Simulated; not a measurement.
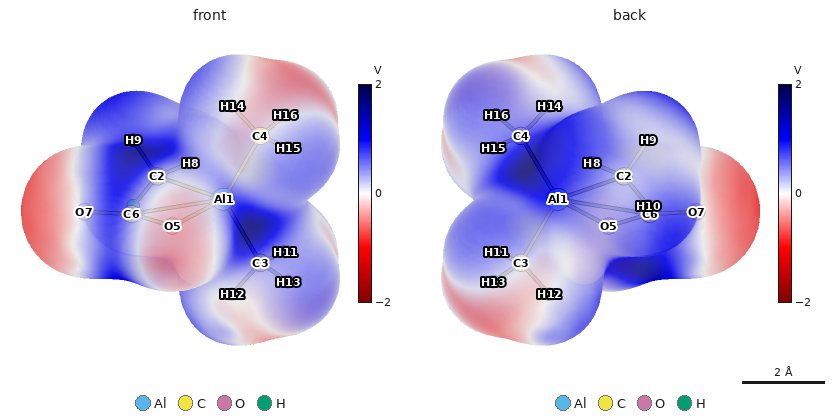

C4H9AlO2. The molecular electrostatic potential painted on the density surface at 0.002 e/bohr³, seen from the front and from behind; red is negative and blue positive.

A transition-state structure; geometry: PBE0-D4/def2-TZVP.

These are results of an electronic-structure code, RKS PBE0-D4/def2-TZVPP, not measurements.

| atom | x (Å) | y (Å) | z (Å) |
| --- | --- | --- | --- |
| Al | -0.3655 | 0.1437 | 0.0291 |
| C | 1.4412 | -0.8414 | -0.1674 |
| C | -1.2655 | 0.3270 | -1.6920 |
| C | -1.2496 | -0.3220 | 1.7046 |
| O | 0.6278 | 1.7919 | 0.3394 |
| C | 1.7303 | 1.2924 | 0.2390 |
| O | 2.8871 | 1.3621 | 0.2471 |
| H | 0.7771 | -1.7134 | -0.3311 |
| H | 2.0629 | -1.1036 | 0.6870 |
| H | 2.0550 | -0.7690 | -1.0637 |
| H | -1.7247 | -0.6158 | -2.0066 |
| H | -0.5848 | 0.6376 | -2.4901 |
| H | -2.0697 | 1.0682 | -1.6423 |
| H | -0.5620 | -0.3228 | 2.5553 |
| H | -2.0554 | 0.3817 | 1.9371 |
| H | -1.7045 | -1.3167 | 1.6548 |

Where is the surface potential most negative and most positive?

The most negative region (about −0.7 V) lies over O7, the most positive (about +1.7 V) over Al1.

Cost: the PBE0-D4/def2-TZVPP run behind this (16 atoms in its input) took 2.5 s (wall time) on one NVIDIA H100 GPU, with 4 threads of AMD EPYC 7R13. The command was `dft run in.yaml --threads 4 --pin off --events-out ev --progress --plain --max-ram 46080MiB --backend cuda --devices 0, --max-vram 37GiB`. The host and GPU were shared, and the program was a development build.
